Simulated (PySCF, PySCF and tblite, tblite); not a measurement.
# C5H11FSeSi: telling isomers apart by computed NMR

Aim: see whether computed shieldings tell isomers of C5H11FSeSi apart.

Programs: PySCF 2.14.0 with density-fitted response routines of our own, and tblite 0.8.0. All values are computed, except where a source is named. Atoms count from 0 throughout.

### Step 1. The molecule as given

19 atoms, charge 0, multiplicity 1; geometry from: UFF geometry. This is the first candidate.

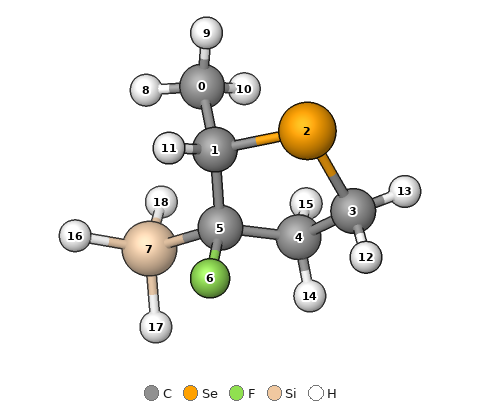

The starting geometry (carbon grey, selenium orange, fluorine green, silicon light orange, hydrogen white), atoms numbered.

### Step 2. GFN2-xTB relaxation, isomer A, conformer 1

Job settings and geometry (Å):

```
{"job": {"xc": "GFN2-xTB", "basis": "xTB", "kind": "relax"}, "charge": 0, "multiplicity": 1}
C      2.006800    -0.137800    -0.010500
C      0.785400    -0.031500    -0.962400
Se     0.647300     1.806700    -1.555000
C     -0.903800     2.056400    -0.399700
C     -1.057300     0.805600     0.486100
C     -0.573100    -0.401200    -0.321400
F     -1.471300    -0.635800    -1.346300
Si    -0.546200    -1.950800     0.757000
H      2.217800    -1.196800     0.245300
H      2.895900     0.271000    -0.509300
H      1.824300     0.439200     0.921800
H      0.975100    -0.689200    -1.832900
H     -1.810600     2.180400    -1.015600
H     -0.765600     2.952600     0.236400
H     -2.123100     0.688300     0.779000
H     -0.452200     0.932300     1.414600
H     -0.019000    -3.077900    -0.025800
H     -1.925400    -2.267700     1.183900
H      0.285000    -1.734400     1.947300
```

Started as:

```
> OMP_NUM_THREADS=1 python ens_run.py task.json out
```

This one command runs the whole study; its stages follow in the order run.

The program printed:

```text
step      E/eV     max force
  0    -706.07618    1.290
  1    -706.17660    0.608
  2    -706.21750    0.341
  3    -706.22506    0.281
  4    -706.23526    0.145
  5    -706.23838    0.129
  6    -706.24080    0.099
  7    -706.24238    0.084
  8    -706.24364    0.073
  9    -706.24453    0.067
 10    -706.24545    0.065
 11    -706.24654    0.079
 12    -706.24781    0.098
 13    -706.24909    0.090
 14    -706.25036    0.071
 15    -706.25161    0.072
 16    -706.25275    0.080
 17    -706.25370    0.077
 18    -706.25446    0.066
 19    -706.25520    0.066
 20    -706.25609    0.084
 21    -706.25710    0.086
 22    -706.25818    0.080
 23    -706.25927    0.077
 24    -706.26046    0.077
 25    -706.26196    0.133
 26    -706.26388    0.161
 27    -706.26576    0.131
 28    -706.26702    0.075
 29    -706.26786    0.068
 30    -706.26851    0.091
 31    -706.26907    0.092
 32    -706.26962    0.066
 33    -706.27007    0.046
 34    -706.27035    0.034
 35    -706.27035    0.034
 36    -706.27043    0.023
 37    -706.27056    0.020
 38    -706.27060    0.021
 39    -706.27072    0.021
 40    -706.27079    0.019
 41    -706.27086    0.021
 42    -706.27092    0.024
 43    -706.27100    0.021
 44    -706.27106    0.016
 45    -706.27112    0.021
 46    -706.27119    0.020
 47    -706.27128    0.024
 48    -706.27136    0.018
 49    -706.27143    0.016
 50    -706.27150    0.019
 51    -706.27158    0.019
 52    -706.27166    0.021
 53    -706.27174    0.022
 54    -706.27182    0.019
 55    -706.27190    0.023
 56    -706.27199    0.023
 57    -706.27208    0.021
 58    -706.27214    0.021
 59    -706.27219    0.021
 60    -706.27224    0.017
 61    -706.27229    0.017
 62    -706.27234    0.021
 63    -706.27239    0.025
 64    -706.27245    0.022
 65    -706.27250    0.021
 66    -706.27254    0.018
 67    -706.27258    0.017
 68    -706.27262    0.018
 69    -706.27265    0.013
 70    -706.27268    0.013
 71    -706.27270    0.012
 72    -706.27272    0.014
 73    -706.27274    0.011
 74    -706.27276    0.008
 75    -706.27277    0.007
 76    -706.27278    0.012
 77    -706.27279    0.014
 78    -706.27280    0.009
 79    -706.27281    0.006
 80    -706.27281    0.005
 81    -706.27282    0.005
 82    -706.27282    0.005
 83    -706.27282    0.002
```

Relaxing gained 0.197 eV and moved the atoms by 0.14 Å on average (rms).

GFN2-xTB relaxation, isomer A, conformer 2:

Job settings and geometry (Å):

```
{"job": {"xc": "GFN2-xTB", "basis": "xTB", "kind": "relax"}, "charge": 0, "multiplicity": 1}
C      1.647400    -1.587400    -0.212900
C      1.066600    -0.191000    -0.527400
Se     1.691300     1.116300     0.783400
C     -0.017000     2.058700     0.558600
C     -0.814000     1.376600    -0.541600
C     -0.469800    -0.112600    -0.594200
F     -0.895300    -0.641100    -1.798800
Si    -1.368700    -1.024900     0.804900
H      2.745000    -1.578500    -0.353500
H      1.427000    -1.880400     0.842100
H      1.198400    -2.339200    -0.903000
H      1.476300     0.119600    -1.500900
H      0.158100     3.121700     0.337200
H     -0.571800     1.986900     1.521500
H     -0.529700     1.851900    -1.516700
H     -1.906300     1.545100    -0.396800
H     -0.878100    -0.572600     2.111600
H     -1.151500    -2.482300     0.670200
H     -2.817600    -0.757400     0.709000
```

The program printed:

```text
step      E/eV     max force
  0    -706.09980    1.190
  1    -706.19722    0.577
  2    -706.22733    0.275
  3    -706.23315    0.237
  4    -706.24115    0.153
  5    -706.24478    0.148
  6    -706.24793    0.154
  7    -706.25057    0.133
  8    -706.25324    0.113
  9    -706.25522    0.102
 10    -706.25678    0.076
 11    -706.25811    0.093
 12    -706.25937    0.091
 13    -706.26053    0.079
 14    -706.26157    0.077
 15    -706.26253    0.069
 16    -706.26340    0.092
 17    -706.26410    0.082
 18    -706.26460    0.045
 19    -706.26499    0.044
 20    -706.26537    0.051
 21    -706.26576    0.065
 22    -706.26615    0.064
 23    -706.26648    0.043
 24    -706.26677    0.040
 25    -706.26677    0.040
 26    -706.26690    0.032
 27    -706.26723    0.031
 28    -706.26733    0.033
 29    -706.26755    0.029
 30    -706.26767    0.030
 31    -706.26787    0.033
 32    -706.26810    0.048
 33    -706.26840    0.043
 34    -706.26870    0.041
 35    -706.26901    0.047
 36    -706.26933    0.043
 37    -706.26965    0.047
 38    -706.26995    0.037
 39    -706.27024    0.037
 40    -706.27055    0.038
 41    -706.27088    0.047
 42    -706.27119    0.036
 43    -706.27148    0.034
 44    -706.27176    0.041
 45    -706.27207    0.056
 46    -706.27239    0.053
 47    -706.27272    0.044
 48    -706.27308    0.045
 49    -706.27353    0.053
 50    -706.27402    0.054
 51    -706.27437    0.037
 52    -706.27454    0.021
 53    -706.27463    0.020
 54    -706.27472    0.028
 55    -706.27482    0.026
 56    -706.27492    0.026
 57    -706.27502    0.020
 58    -706.27511    0.022
 59    -706.27520    0.021
 60    -706.27530    0.024
 61    -706.27539    0.023
 62    -706.27547    0.024
 63    -706.27553    0.021
 64    -706.27557    0.014
 65    -706.27561    0.016
 66    -706.27566    0.024
 67    -706.27572    0.032
 68    -706.27578    0.027
 69    -706.27583    0.021
 70    -706.27588    0.020
 71    -706.27593    0.020
 72    -706.27598    0.019
 73    -706.27602    0.014
 74    -706.27607    0.019
 75    -706.27611    0.018
 76    -706.27615    0.015
 77    -706.27617    0.009
 78    -706.27618    0.008
 79    -706.27620    0.012
 80    -706.27622    0.015
 81    -706.27623    0.012
 82    -706.27624    0.006
 83    -706.27625    0.005
 84    -706.27625    0.005
 85    -706.27625    0.003
```

The energy fell by 0.176 eV, and the atoms moved 0.14 Å (root mean square).

### Step 3. Shieldings, isomer A, conformer 1: PBE0/pcSseg-1 in tetrahydrofuran

Job settings and geometry (Å):

```
{"job": {"xc": "PBE0", "basis": "pcSseg-1", "solvent": "tetrahydrofuran", "kind": "nmr", "pop": true}, "charge": 0, "multiplicity": 1}
C      2.028755    -0.222064    -0.029509
C      0.809845    -0.009552    -0.908403
Se     0.679010     1.928956    -1.433419
C     -1.005075     2.058889    -0.417822
C     -1.012743     0.865242     0.523493
C     -0.514161    -0.350037    -0.246470
F     -1.441167    -0.587704    -1.278710
Si    -0.544250    -1.980399     0.781787
H      2.165892    -1.280247     0.190402
H      2.917942     0.141072    -0.542613
H      1.931647     0.322169     0.907487
H      0.908763    -0.580568    -1.835399
H     -1.828913     2.006088    -1.130549
H     -1.033376     3.013739     0.105351
H     -2.020576     0.690042     0.904478
H     -0.345303     1.037831     1.369312
H      0.071794    -3.027735    -0.027633
H     -1.956431    -2.256674     1.026792
H      0.178544    -1.759799     2.033966
```

The program printed:

```text
coarse grid: 72136 points
cycle   1  E = -2986.9434344952  dE = -2.700e-01  |g| = 8.109e-01  |ddm| = 4.024e+00
cycle   2  E = -2986.9217679215  dE =  2.167e-02  |g| = 7.547e-01  |ddm| = 8.228e-01
cycle   3  E = -2986.9936752756  dE = -7.191e-02  |g| = 1.990e-01  |ddm| = 6.006e-01
cycle   4  E = -2986.9994060745  dE = -5.731e-03  |g| = 4.490e-02  |ddm| = 1.446e-01
cycle   5  E = -2986.9997045831  dE = -2.985e-04  |g| = 1.164e-02  |ddm| = 4.418e-02
cycle   6  E = -2986.9997393911  dE = -3.481e-05  |g| = 2.864e-03  |ddm| = 1.465e-02
cycle   7  E = -2986.9997413608  dE = -1.970e-06  |g| = 8.512e-04  |ddm| = 3.148e-03
final grid: 151736 points
cycle   8  E = -2986.9997885035  dE = -5.034e-08  |g| = 9.970e-04  |ddm| = 3.117e-03
cycle   9  E = -2986.9997883735  dE =  1.300e-07  |g| = 1.237e-03  |ddm| = 1.754e-03
cycle  10  E = -2986.9997887331  dE = -3.596e-07  |g| = 1.039e-04  |ddm| = 1.019e-03
cycle  11  E = -2986.9997887360  dE = -2.881e-09  |g| = 1.495e-05  |ddm| = 1.150e-04
cycle  12  E = -2986.9997887360  dE = -3.047e-11  |g| = 6.124e-06  |ddm| = 1.521e-05
converged SCF energy = -2986.9997887360

GIAO shielding tensors (ppm)
atom      isotropic    diamagn.    paramagn.     s11        s22        s33       span
  0 C      161.236     248.662     -87.426    141.731    156.607    185.369     43.638
  1 C      124.729     245.184    -120.455     81.144    136.747    156.295     75.151
  2 Se    1462.350    2999.239   -1536.889   1078.147   1142.247   2166.656   1088.509
  3 C      152.335     246.770     -94.435    106.565    168.700    181.741     75.177
  4 C      142.791     248.393    -105.601    108.843    155.503    164.028     55.184
  5 C       80.120     249.196    -169.076     53.486     64.392    122.481     68.995
  6 F      367.232     478.012    -110.780    302.078    371.295    428.323    126.245
  7 Si     415.848     880.373    -464.525    388.115    406.218    453.213     65.097
  8 H       30.193      30.078       0.114     24.232     28.475     37.871     13.639
  9 H       30.126      29.173       0.953     24.464     28.492     37.423     12.959
 10 H       30.646      30.493       0.154     27.235     29.148     35.557      8.322
 11 H       27.490      31.395      -3.906     23.390     25.794     33.285      9.896
 12 H       28.170      29.414      -1.244     22.321     25.215     36.973     14.652
 13 H       28.535      28.491       0.044     22.224     25.969     37.412     15.189
 14 H       29.006      30.437      -1.431     22.941     27.721     36.356     13.416
 15 H       29.603      30.895      -1.291     25.744     27.490     35.576      9.831
 16 H       27.604      29.352      -1.749     23.801     26.073     32.937      9.136
 17 H       27.722      29.220      -1.497     23.817     26.048     33.302      9.486
 18 H       27.723      29.254      -1.531     24.036     26.341     32.793      8.757
```

Run time: 59 s. Hardware: 1 thread of Arm Neoverse V1, shared host; peak memory 1.2 GiB.

In short: HOMO -6.16 eV, LUMO 0.07 eV; dipole 3.06 D.

The fields below are evaluated on a grid from the run's orbitals.

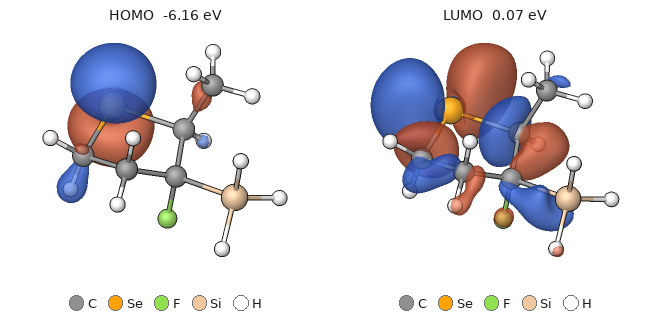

Frontier orbitals at PBE0/pcSseg-1; each surface holds 70 % of the orbital's density, blue and red mark the sign.

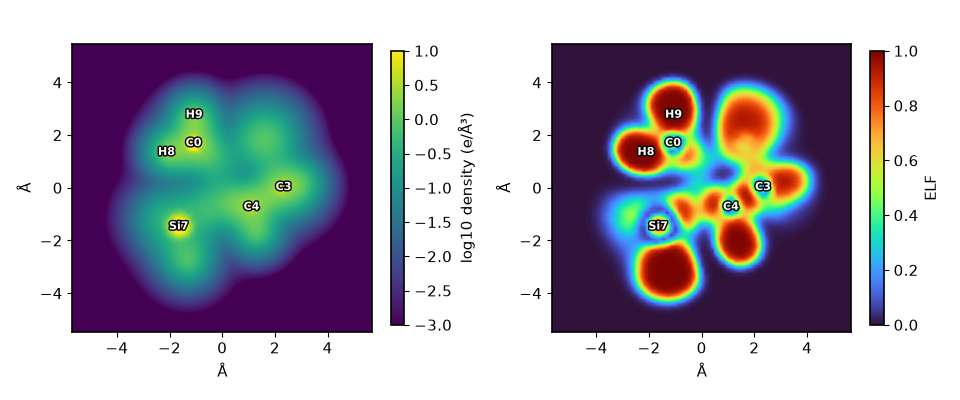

Density (left) and ELF (right) in a plane through or near 6 of the atoms.

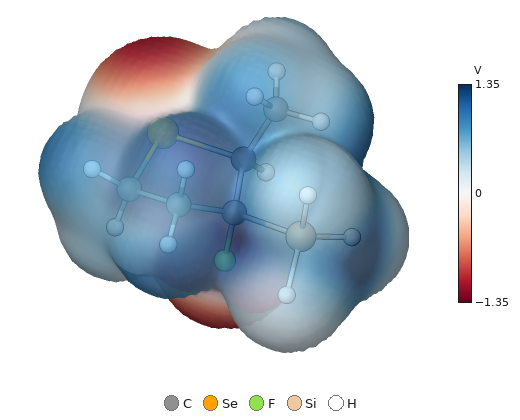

Electrostatic potential on the surface of density 0.002 e/bohr³; red is low, blue high. It runs from -1.35 V near Se2 to 1.17 V near H18.

### Step 4. Shieldings, isomer A, conformer 2: PBE0/pcSseg-1 in tetrahydrofuran

Job settings and geometry (Å):

```
{"job": {"xc": "PBE0", "basis": "pcSseg-1", "solvent": "tetrahydrofuran", "kind": "nmr", "pop": false}, "charge": 0, "multiplicity": 1}
C      1.641782    -1.573605    -0.214208
C      1.082111    -0.204283    -0.540729
Se     1.657866     1.186994     0.757192
C     -0.111858     2.058594     0.570931
C     -0.783575     1.381812    -0.605136
C     -0.440761    -0.105073    -0.543883
F     -0.891475    -0.700355    -1.733266
Si    -1.349368    -1.036429     0.878674
H      2.727363    -1.566889    -0.300140
H      1.376381    -1.872362     0.798388
H      1.242010    -2.304853    -0.915197
H      1.454995     0.117427    -1.522080
H      0.035993     3.126806     0.416629
H     -0.660791     1.898589     1.500181
H     -0.403908     1.788808    -1.547717
H     -1.863603     1.537814    -0.581829
H     -0.677413    -0.764469     2.147675
H     -1.332908    -2.453557     0.535201
H     -2.712646    -0.505718     0.891853
```

The program printed:

```text
coarse grid: 72136 points
cycle   1  E = -2986.9404025068  dE = -2.523e-01  |g| = 8.119e-01  |ddm| = 4.034e+00
cycle   2  E = -2986.9182639836  dE =  2.214e-02  |g| = 7.584e-01  |ddm| = 8.322e-01
cycle   3  E = -2986.9898648070  dE = -7.160e-02  |g| = 1.988e-01  |ddm| = 6.172e-01
cycle   4  E = -2986.9955895862  dE = -5.725e-03  |g| = 4.509e-02  |ddm| = 1.496e-01
cycle   5  E = -2986.9958923057  dE = -3.027e-04  |g| = 1.107e-02  |ddm| = 4.186e-02
cycle   6  E = -2986.9959236036  dE = -3.130e-05  |g| = 2.932e-03  |ddm| = 1.395e-02
cycle   7  E = -2986.9959256751  dE = -2.071e-06  |g| = 8.263e-04  |ddm| = 3.147e-03
final grid: 151736 points
cycle   8  E = -2986.9960031576  dE = -8.716e-08  |g| = 9.592e-04  |ddm| = 3.219e-03
cycle   9  E = -2986.9960030461  dE =  1.115e-07  |g| = 1.173e-03  |ddm| = 1.692e-03
cycle  10  E = -2986.9960033683  dE = -3.222e-07  |g| = 1.178e-04  |ddm| = 9.944e-04
cycle  11  E = -2986.9960033719  dE = -3.572e-09  |g| = 1.689e-05  |ddm| = 1.226e-04
cycle  12  E = -2986.9960033719  dE = -3.365e-11  |g| = 5.362e-06  |ddm| = 1.518e-05
converged SCF energy = -2986.9960033719

GIAO shielding tensors (ppm)
atom      isotropic    diamagn.    paramagn.     s11        s22        s33       span
  0 C      167.871     246.855     -78.984    152.240    167.027    184.346     32.106
  1 C      133.033     246.843    -113.810     98.469    137.137    163.492     65.023
  2 Se    1557.524    2999.527   -1442.003   1065.114   1334.152   2273.306   1208.193
  3 C      160.546     249.713     -89.167    133.742    167.721    180.175     46.433
  4 C      141.050     248.449    -107.399    113.257    143.386    166.507     53.250
  5 C       82.289     245.911    -163.622     49.686     57.014    140.166     90.480
  6 F      375.679     476.596    -100.917    333.628    357.706    435.703    102.075
  7 Si     419.783     880.316    -460.533    379.017    424.890    455.443     76.426
  8 H       30.029      28.402       1.628     24.313     27.721     38.053     13.740
  9 H       30.545      29.716       0.829     26.566     29.567     35.502      8.935
 10 H       29.743      29.428       0.315     24.844     27.321     37.065     12.221
 11 H       27.637      31.604      -3.967     23.117     26.862     32.931      9.814
 12 H       28.743      28.757      -0.014     22.568     25.864     37.796     15.228
 13 H       28.819      30.177      -1.358     24.330     25.743     36.383     12.053
 14 H       29.115      30.711      -1.596     25.497     26.975     34.871      9.374
 15 H       29.155      30.522      -1.367     24.866     26.606     35.994     11.128
 16 H       27.194      29.410      -2.217     22.548     27.324     31.709      9.161
 17 H       27.678      29.622      -1.944     23.835     26.222     32.977      9.142
 18 H       28.030      29.667      -1.637     24.346     26.329     33.415      9.069
```

It took 43 s on 1 thread of Arm Neoverse V1, shared host; peak memory 1.2 GiB.

Key values: HOMO -6.26 eV, LUMO -0.07 eV; dipole 1.15 D.

### Step 5. The ensemble, isomer A: properties at PBE0/pcSseg-1 in tetrahydrofuran

Job settings and geometry (Å):

```
{"job": {"study": "conf", "smiles": "C[C@@H]1[Se]CC[C@]1(F)[SiH3]", "search": {"seed": 3218, "n_embed": 60, "ff_keep": 14, "window": 2.5, "nmax": 5, "temps": [250, 298.15, 350], "t_ref": 298.15, "order": 0.0005}, "level": {"nmr": {"xc": "PBE0", "basis": "pcSseg-1", "solvent": "tetrahydrofuran"}}, "kind": "conf"}, "charge": 0, "multiplicity": 1}
C      2.028755    -0.222064    -0.029509
C      0.809845    -0.009552    -0.908403
Se     0.679010     1.928956    -1.433419
C     -1.005075     2.058889    -0.417822
C     -1.012743     0.865242     0.523493
C     -0.514161    -0.350037    -0.246470
F     -1.441167    -0.587704    -1.278710
Si    -0.544250    -1.980399     0.781787
H      2.165892    -1.280247     0.190402
H      2.917942     0.141072    -0.542613
H      1.931647     0.322169     0.907487
H      0.908763    -0.580568    -1.835399
H     -1.828913     2.006088    -1.130549
H     -1.033376     3.013739     0.105351
H     -2.020576     0.690042     0.904478
H     -0.345303     1.037831     1.369312
H      0.071794    -3.027735    -0.027633
H     -1.956431    -2.256674     1.026792
H      0.178544    -1.759799     2.033966
```

The program printed:

```text
conformer  sym    E(xTB)   E(DFT)   G(298.15 K)  weight  dipole/D
    1     C1      0.079    0.000    0.000   0.9753    3.056
    2     C1      0.000    2.021    2.178   0.0247    1.149

mean shielding (ppm) by class
class atoms           250 K   298.15 K      350 K
  0 C  0             161.32      161.4    161.506
  1 C  1            124.835    124.934    125.067
  2 Se 2           1463.566   1464.702   1466.224
  3 C  3             152.44    152.538    152.669
  4 C  4            142.769    142.748     142.72
  5 C  5             80.147     80.173     80.208
  6 F  6             367.34    367.441    367.576
  7 Si 7            415.899    415.946    416.009
  8 H  8,9,10        30.319     30.316     30.313
  9 H  11            27.492     27.493     27.496
 10 H  12            28.177     28.184     28.193
 11 H  13            28.539     28.542     28.546
 12 H  14            29.007     29.009      29.01
 13 H  15            29.598     29.592     29.585
 14 H  16,17,18      27.683     27.682     27.681
```

The search (ETKDG and KDG, UFF, GFN2-xTB) embedded 60 structures, kept 2 distinct ones after the force field and 2 after xTB; 2 were carried on (window 2.5 kcal/mol at the search's own energies). Energies: PBE0/pcSseg-1 in tetrahydrofuran with D3(BJ).

The conformers at 298 K:

```csv
no.,group,mirror pair,ΔE xTB,ΔE DFT,ΔG,weight (%),μ (D),"A, B, C (GHz)"
1,C1,no,0.08,0.00,0.00,97.5,3.06,"2.15, 0.79, 0.69"
2,C1,no,0.00,2.02,2.18,2.5,1.15,"1.71, 0.90, 0.81"
```

Energies in kcal/mol. ΔG holds xTB vibrations and rotation, symmetry numbers and mirror pairs.

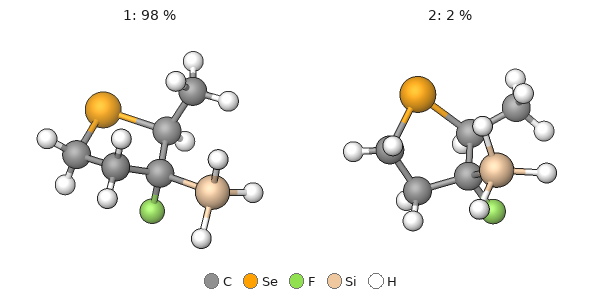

Conformers, most populated first.

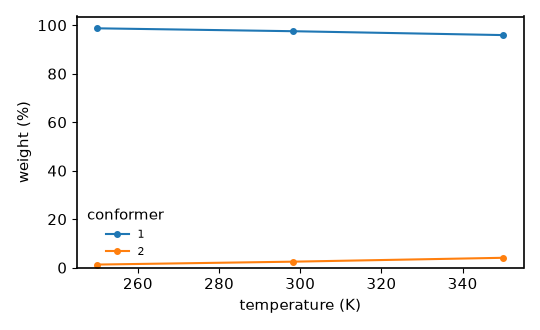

Weights against temperature.

How the weights hang on the way they are made:

```
                                  scheme    1   2  mean μ (D)
                         DFT free energy   98   2        3.01
            DFT energy, symmetry counted   97   3        3.00
                        DFT energy alone   97   3        3.00
            xTB energy, symmetry counted   47  53        2.04
                         xTB free energy   53  47        2.17
                   lowest conformer only  100   0        3.06
                           equal weights   50  50        2.10
conformers found from three starts alone  100   0        3.06
```

Shifts against references run at the same level (⁷⁷Se Me2Se 1804, ¹³C TMS 187.7, ¹H TMS 31.70, ¹⁹F CFCl3 174.1, ²⁹Si TMS 349.0 ppm of shielding), by class of atoms, at 298 K:

```
        atoms                                      environment   no. 1   no. 2  average
           C5  fully substituted sp3 carbon bonded to F and Si   107.6   105.4    107.5
           C1                              sp3 CH bonded to Se    63.0    54.7     62.8
           C4                                sp3 CH2 in a ring    44.9    46.6     44.9
           C3                             sp3 CH2 bonded to Se    35.4    27.2     35.2
           C0                                    methyl carbon    26.5    19.8     26.3
          H11               hydrogen on an sp3 CH bonded to Se    4.21    4.06     4.20
H16, H17, H18                hydrogen on a silicon bonded to C    4.01    4.06     4.01
          H12              hydrogen on an sp3 CH2 bonded to Se    3.53    2.95     3.51
          H13              hydrogen on an sp3 CH2 bonded to Se    3.16    2.88     3.15
          H14                 hydrogen on an sp3 CH2 in a ring    2.69    2.58     2.69
          H15                 hydrogen on an sp3 CH2 in a ring    2.09    2.54     2.10
  H8, H9, H10                      hydrogen on a methyl carbon    1.37    1.59     1.38
          Se2     selenium bonded to 2 C, in a 5-membered ring     342     247      340
           F6                        fluorine on an sp3 carbon  -193.2  -201.6   -193.4
          Si7                         silicon bonded to C, 3 H   -66.9   -70.8    -67.0
```

Effective distances for nuclear Overhauser effects, ⟨r⁻⁶⟩^(−1/6) over all pairs of two classes (Å): H14···H15 1.77; H12···H13 1.78; H12···H14 2.43; H13···H15 2.44; H8···H11 2.60; H13···H14 2.65; H8···H15 2.86; H12···H15 3.05.

(Part 1 of 3 ends here.)
